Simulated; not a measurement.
**WH3ClOF3: nudged elastic band (part 2 of 2)**

The same run, continued: WH3ClOF3, multiplicity 2; UKS PBE/def2-SVP. It belongs to a series of runs on one base structure; here: band between the two ends.

Geometry of the input (Å):
```
W  0.0075  -0.2542  0.5958
H  -0.3429  -1.7500  1.4887
F  1.8606  -0.0368  0.5143
Cl -0.3067  2.1430  0.6457
F  -1.8237  -0.4289  0.2332
F  0.3310  -1.7040  -0.5926
H  -0.0962  0.5915  -0.9838
O  -0.0539  0.1164  2.4827
H  -0.0901  1.0619  2.7631
```

**What the program printed, continued**
```
NEB iter  46: max|band force component| = 4.982e-2 eV/Å  barrier→ = 0.2982 eV  barrier← = 2.1600 eV  CI = image 1  Δτ_max = 0.0132 Å  (379 SCF iters)
the calculation of the forces begins
reference -24574.34676344 eV, -903.0905864659 hartree; 35, 34 occupied and 86, 87 virtual orbitals, 1263 factors
1263 factors; their error is unknown
mean field evaluation 5280: about -24570.6201 eV, gradient 3.6e0 eV
mean field -24572.18780476 eV, -903.0112461978 hartree, gradient 1.5e-5 eV, S^2 0.754903; 2 other end points of the search recorded, 0 dependent functions left out
the calculation of the forces begins
reference -24572.18787586 eV, -903.0112488107 hartree; 35, 34 occupied and 86, 87 virtual orbitals, 1263 factors
NEB iter  47: max|band force component| = 2.586e-2 eV/Å  barrier→ = 0.2983 eV  barrier← = 2.1601 eV  CI = image 1  Δτ_max = 0.0000 Å  (1294 SCF iters)
```

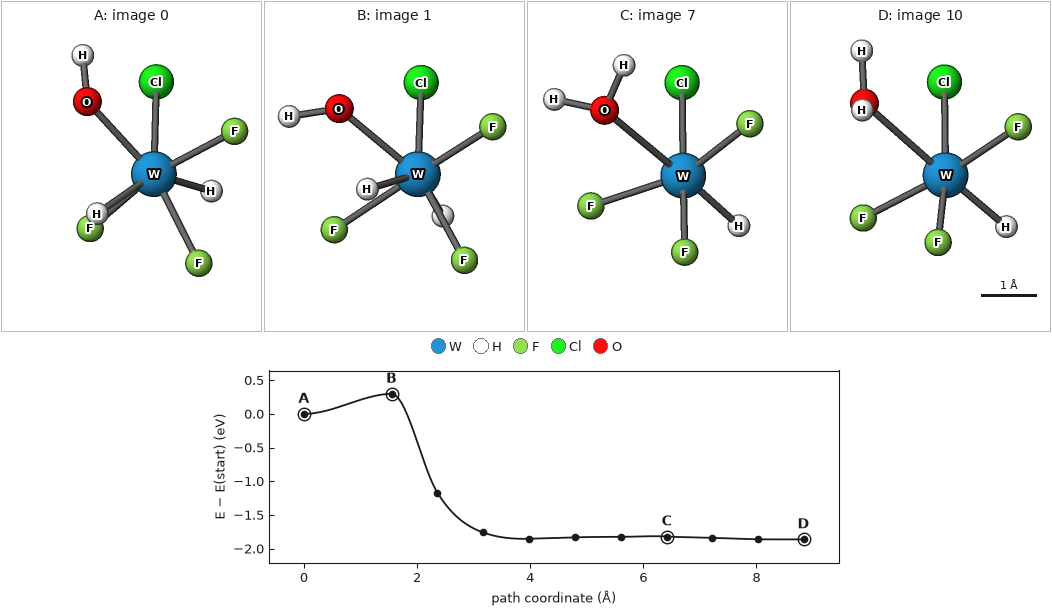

Figure 1. Images of the last band (counted from 0; ball-and-stick, seen at a tilt) above the energy along the path; the line is a cubic interpolation that uses the forces. The highest image is number 1, 0.298 eV above the start and 2.160 eV above the end (the climbing image); the end lies 1.862 eV below the start. The path is 8.83 Å long. The band converged in 47 iterations.

```
Total energy: -24572.18787586 eV, -903.0112488107 hartree
Atom 0 at     0.130356    -0.075728     0.423425 Å, force    -0.004379    -0.010769     0.028141 eV/Å
Atom 1 at     0.042162    -1.365577     1.746916 Å, force     0.001757    -0.005487    -0.017262 eV/Å
Atom 2 at     1.996862    -0.159611     0.437829 Å, force     0.001465     0.000929    -0.000965 eV/Å
Atom 3 at     0.251505     2.256443     0.374922 Å, force     0.002581    -0.002560    -0.000061 eV/Å
Atom 4 at    -1.732983    -0.387359     0.664497 Å, force    -0.000470    -0.001786    -0.000084 eV/Å
Atom 5 at     0.256893    -1.629930    -0.639728 Å, force     0.000086     0.001058     0.002029 eV/Å
Atom 6 at    -0.582475     0.409542    -1.053154 Å, force    -0.000785     0.003647    -0.001950 eV/Å
Atom 7 at     0.009694     0.268156     2.409852 Å, force    -0.001060     0.017575    -0.009553 eV/Å
Atom 8 at    -0.886416     0.422966     2.782540 Å, force     0.000805    -0.002606    -0.000295 eV/Å
Dipole moment:    -0.222194     0.044341     0.360848 e Å
this run last wrote the band of iteration 47 to [file]
```

**The last band as extended XYZ (Å, eV, eV/Å)**
```
9
Properties=species:S:1:pos:R:3:forces:R:3 image=0 energy=-24572.48608
W     0.0075   -0.2542    0.5958    0.0033  -0.0119   0.0148
H    -0.3429   -1.7500    1.4887   -0.0013   0.0071  -0.0050
F     1.8606   -0.0368    0.5143   -0.0049   0.0021   0.0053
Cl   -0.3067    2.1430    0.6457   -0.0005  -0.0011  -0.0059
F    -1.8237   -0.4289    0.2332    0.0014   0.0021  -0.0016
F     0.3310   -1.7040   -0.5926    0.0021   0.0001  -0.0025
H    -0.0962    0.5915   -0.9838   -0.0053   0.0035  -0.0002
O    -0.0539    0.1164    2.4827    0.0010   0.0038  -0.0024
H    -0.0901    1.0619    2.7631    0.0043  -0.0058  -0.0024
9
Properties=species:S:1:pos:R:3:forces:R:3 image=1 energy=-24572.18781
W     0.1304   -0.0757    0.4234   -0.0044  -0.0108   0.0281
H     0.0422   -1.3656    1.7469    0.0018  -0.0055  -0.0173
F     1.9969   -0.1596    0.4378    0.0015   0.0009  -0.0010
Cl    0.2515    2.2564    0.3749    0.0026  -0.0026  -0.0001
F    -1.7330   -0.3874    0.6645   -0.0005  -0.0018  -0.0001
F     0.2569   -1.6299   -0.6397    0.0001   0.0011   0.0020
H    -0.5825    0.4095   -1.0532   -0.0008   0.0036  -0.0019
O     0.0097    0.2682    2.4099   -0.0011   0.0176  -0.0096
H    -0.8864    0.4230    2.7825    0.0008  -0.0026  -0.0003
9
Properties=species:S:1:pos:R:3:forces:R:3 image=2 energy=-24573.65448
W     0.1519    0.0097    0.1864    0.0002   0.1760  -0.5419
H    -0.1075   -1.0419    2.2421   -0.3154   0.6976   1.0731
F     2.0095   -0.0971    0.4644   -0.0130  -0.0080  -0.1806
Cl    0.1465    2.3083    0.4862   -0.1152   0.0909   0.2051
F    -1.6842   -0.3604    0.5582    0.0575   0.1752  -0.0402
F     0.4307   -1.6776   -0.6294    0.1029  -0.1348  -0.0172
H    -0.4868    0.4099   -1.3049    0.0254   0.0306  -0.4949
O    -0.0375   -0.0588    2.4396    0.1084  -0.7031   0.0661
H    -0.9369    0.2467    2.7045    0.1492  -0.3245  -0.0695
9
Properties=species:S:1:pos:R:3:forces:R:3 image=3 energy=-24574.24559
W     0.0821    0.0674    0.0475   -0.0303   0.0380  -0.0621
H    -0.1743   -1.1586    2.6090   -0.0191  -0.0728   0.1701
F     1.9204   -0.0632    0.2473   -0.0327   0.0898  -0.0810
Cl    0.1600    2.3590    0.4688   -0.0674   0.0410   0.0248
F    -1.7294   -0.0813    0.4693   -0.0140   0.0866  -0.0720
F     0.1267   -1.8165   -0.3208   -0.0704  -0.0347   0.1373
H    -0.2375    0.3666   -1.5902    0.1384  -0.0106  -0.1446
O     0.0432   -0.2239    2.4241    0.0200  -0.1070  -0.0081
H    -0.7057    0.2893    2.7920    0.0756  -0.0303   0.0355
9
Properties=species:S:1:pos:R:3:forces:R:3 image=4 energy=-24574.33820
W     0.0123    0.1612    0.0533    0.0008  -0.0041   0.0012
H     0.1268   -1.2722    2.4643   -0.0123   0.0032   0.0046
F     1.8466    0.3265    0.2477    0.0019  -0.0046  -0.0019
Cl   -0.2438    2.4737    0.1645    0.0017  -0.0047   0.0131
F    -1.8111   -0.1012    0.3247    0.0075  -0.0113   0.0057
F     0.2030   -1.7550    0.1262    0.0096  -0.0025  -0.0177
H    -0.0715    0.2318   -1.6434   -0.0080   0.0030   0.0027
O     0.0811   -0.2944    2.4137   -0.0010   0.0037  -0.0007
H    -0.6578   -0.0317    2.9961   -0.0001   0.0173  -0.0070
9
Properties=species:S:1:pos:R:3:forces:R:3 image=5 energy=-24574.31618
W    -0.0429    0.1025    0.0111    0.0010   0.0011   0.0001
H     0.6444   -0.7917    2.7470   -0.0045  -0.0163  -0.0016
F     1.7720    0.3125    0.3119    0.0017   0.0042  -0.0025
Cl   -0.3613    2.4087   -0.0168   -0.0026   0.0000  -0.0006
F    -1.8279   -0.1970    0.4363    0.0021  -0.0027   0.0022
F     0.2024   -1.8034    0.0647    0.0039   0.0006   0.0020
H    -0.1174    0.1001   -1.6872   -0.0016  -0.0007   0.0003
O     0.0440   -0.0782    2.4532    0.0043   0.0007  -0.0005
H    -0.8278   -0.3146    2.8269   -0.0043   0.0130   0.0007
9
Properties=species:S:1:pos:R:3:forces:R:3 image=6 energy=-24574.31144
W    -0.0828    0.0844   -0.0004   -0.0027   0.0025   0.0034
H     0.7617   -0.1978    2.8363    0.0019  -0.0085   0.0015
F     1.7104    0.2866    0.4390    0.0000   0.0014   0.0012
Cl   -0.4147    2.3893   -0.0073    0.0009   0.0032  -0.0078
F    -1.8810   -0.2253    0.3199   -0.0023   0.0047  -0.0018
F     0.2065   -1.8155    0.0155   -0.0025   0.0019   0.0088
H    -0.0243    0.1154   -1.6988    0.0017  -0.0024   0.0004
O    -0.1268   -0.0800    2.4472   -0.0085   0.0192  -0.0045
H    -0.6634   -0.8182    2.7958    0.0114  -0.0220  -0.0012
9
Properties=species:S:1:pos:R:3:forces:R:3 image=7 energy=-24574.30511
W    -0.0290    0.0000   -0.0239    0.0048  -0.0067  -0.0008
H     0.6395    0.0214    2.9217   -0.0185   0.0259   0.0014
F     1.7268    0.3447    0.4630    0.0053  -0.0092  -0.0076
Cl   -0.5669    2.2712    0.1765    0.0018  -0.0084   0.0247
F    -1.7984   -0.4698    0.2679    0.0060  -0.0118   0.0026
F     0.4079   -1.8514   -0.2079    0.0039  -0.0059  -0.0250
H     0.0282    0.1809   -1.7124   -0.0053   0.0069  -0.0005
O    -0.0415   -0.4310    2.3879    0.0205  -0.0295   0.0000
H    -0.8810   -0.3270    2.8743   -0.0186   0.0386   0.0052
9
Properties=species:S:1:pos:R:3:forces:R:3 image=8 energy=-24574.32518
W     0.0168    0.0029   -0.0060    0.0009  -0.0001   0.0004
H     0.2251    0.4028    2.9079   -0.0174   0.0194  -0.0005
F     1.8146    0.2777    0.3319    0.0041  -0.0051  -0.0063
Cl   -0.4603    2.2533    0.4466    0.0061  -0.0008   0.0071
F    -1.7578   -0.4495    0.3168    0.0019   0.0010   0.0036
F     0.3931   -1.8461   -0.3097   -0.0019  -0.0011  -0.0016
H    -0.0394    0.2838   -1.6818   -0.0026  -0.0001   0.0009
O     0.0715   -0.4200    2.4015    0.0050   0.0012   0.0006
H    -0.7780   -0.7660    2.7399    0.0038  -0.0143  -0.0042
9
Properties=species:S:1:pos:R:3:forces:R:3 image=9 energy=-24574.34669
W     0.0370    0.0484    0.0211   -0.0006  -0.0005  -0.0004
H    -0.2883    0.4182    2.8908   -0.0050   0.0009  -0.0013
F     1.8640    0.3009    0.1909    0.0013   0.0001  -0.0021
Cl   -0.3817    2.2882    0.5720    0.0014   0.0001   0.0009
F    -1.7739   -0.3467    0.1976    0.0001   0.0022  -0.0013
F     0.3678   -1.8253   -0.1957   -0.0014  -0.0004   0.0025
H    -0.0460    0.3363   -1.6523   -0.0002  -0.0004   0.0003
O     0.0554   -0.3376    2.3731   -0.0017   0.0027   0.0024
H    -0.3488   -1.1435    2.7495    0.0060  -0.0047  -0.0010
9
Properties=species:S:1:pos:R:3:forces:R:3 image=10 energy=-24574.34791
W    -0.0708    0.0822    0.0263    0.0002  -0.0014  -0.0008
H    -0.1403    0.3082    2.9827    0.0011   0.0049   0.0054
F     1.7378    0.3056    0.4087   -0.0018  -0.0013   0.0011
Cl   -0.4893    2.3231    0.5569   -0.0010  -0.0041  -0.0006
F    -1.8854   -0.2760   -0.0939    0.0011   0.0034  -0.0004
F     0.2691   -1.7983   -0.1389    0.0009   0.0023  -0.0005
H     0.1329    0.4131   -1.6284   -0.0008  -0.0001   0.0011
O    -0.2572   -0.4143    2.3354    0.0051  -0.0134  -0.0022
H     0.1888   -1.2047    2.6983   -0.0047   0.0100  -0.0031
```

**Results in brief**

```tsv
quantity	value
outcome	converged
highest image above the start	0.298 eV
highest image above the end	2.160 eV
hardware	4 threads of Intel Xeon (Sapphire Rapids), 32 GiB of memory available, shared host
wall time	14 min (CPU time 52 min)
peak memory	0.35 GiB
```

**Notes**

Whether the highest image is a saddle point, and of what order, was not checked.
